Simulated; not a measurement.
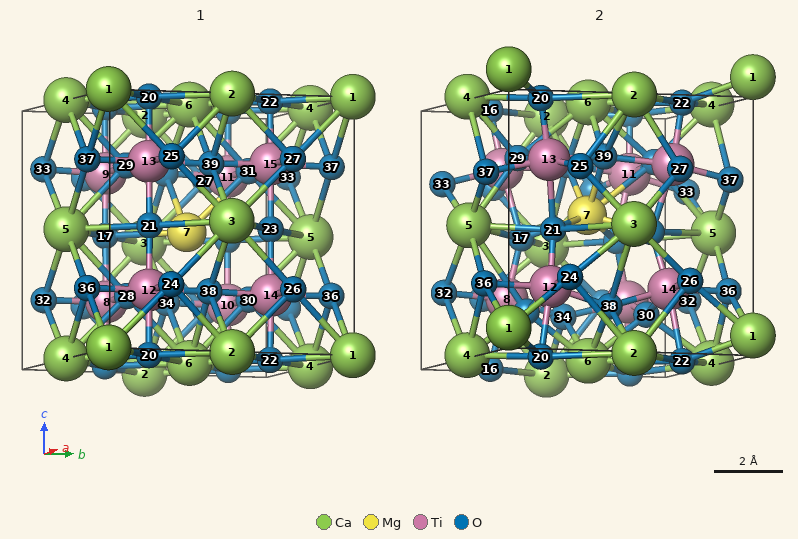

Two geometries of a defect cell of composition Ca₆MgTi₈O₂₄, drawn at one scale. One is the start of a relaxation, the other its converged end. Style: ball-and-stick. Shown: the cell of the calculation, from a free direction.

Level of theory: DFT, PBEsol, PAW, plane waves. (plane-wave cutoff 420 eV; k-point mesh 1 × 1 × 1; mesh shifted by (0.25, 0.25, 0.25); no spin polarisation; atoms relaxed in a fixed cell; force threshold 0.03 eV/Å; at most 80 steps)

Q: Which of the two is the end point?

A: Structure 2 is the relaxed one. The energy falls by 3.524 eV per cell of the calculation in 15 geometry steps. The largest force component goes from 2.2 to 0.018 eV/Å. The largest move is that of an O atom, 0.62 Å roughly along [−1 −1 0]. By element the largest moves are O 0.62 Å, Ca 0.59 Å, Mg 0.51 Å, Ti 0.18 Å. The cell doesn't change. Near-neighbour distances that change, for instance: Ca–O 2.703 → 3.608 Å, Ca–O 2.763 → 3.607 Å, Ca–O 2.663 → 3.478 Å, Ca–O 2.755 → 3.482 Å. New bonds form: Mg–O (2.70 → 2.21 Å), Mg–O (2.71 → 2.21 Å), Mg–O (2.75 → 2.17 Å). Bonds break: Ca–O (2.66 → 3.48 Å), Ca–O (2.70 → 3.61 Å), Ca–O (2.76 → 3.61 Å). Among the angles between lasting bonds that change: Ti–O–Ti 179.3° → 140.7°, Ti–O–Ti 178.7° → 144.0°, Ti–O–Ti 178.9° → 145.3°. Cost: 30 s on 1 × NVIDIA GB300 Max-Q with 8 threads of Arm Neoverse-V2, peak memory 1.9 GiB.

Limits of the set-up: the periodic images lie only 7.7 Å apart, so the values are limited by the cell's size.
